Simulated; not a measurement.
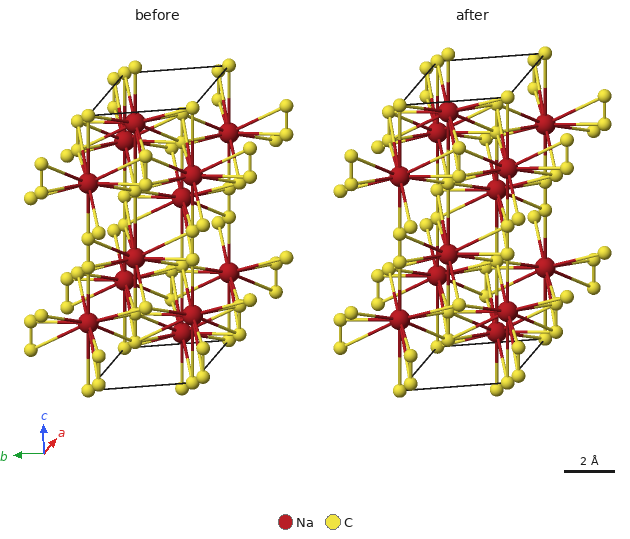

The structure of a crystal of Na2C3 (a generated structure, set up in R-3m) (coarse preliminary run) before (left) and after (right) a relaxation, at one scale.

The picture is a ball-and-stick view of the conventional cell (3 times the calculation's cell), seen from a free direction. Lengths and directions refer to the drawn axes.

Theory: DFT PBE, scalar-relativistic, plane waves, PAW. Set-up: plane-wave cutoff 420 eV; k-point mesh 6 × 6 × 6; occupations gaussian; smearing width 0.1 eV; collinear spin; cell and atoms relaxed; force threshold 0.04 eV/Å; at most 70 steps.

What changed between the two?

Answer. The largest moves relative to the cell, 0.045 Å, are those of Na atoms. By element the largest moves are Na 0.045 Å, C 0.033 Å. The volume changes by +11.0 %, with a = b 4.304 → 4.449 Å (+3.4 %), c 12.353 → 12.834 Å (+3.9 %). Some distances before and after: Na–Na 3.163 → 3.332 Å, C–Na 3.037 → 3.200 Å, C–Na 2.967 → 3.077 Å, C–Na 2.508 → 2.604 Å. The space group stays R-3m (No. 166). The energy falls by 0.105 eV per cell of the calculation in 3 accepted moves (4 points after the start). Largest force component: 1.3 eV/Å at the start, 0.023 eV/Å at the end. The pressure goes from 2.99 to 0.25 GPa. At 1 point the geometry stayed and the basis and grid were re-selected for the new cell (energy shift of 16.1 meV per cell of the calculation at most each time). The run took 60 s on 1 thread of Intel(R) Xeon(R) Processor @ 2.50GHz (Skylake/Cascade Lake) (shared host), peak memory 0.41 GiB.
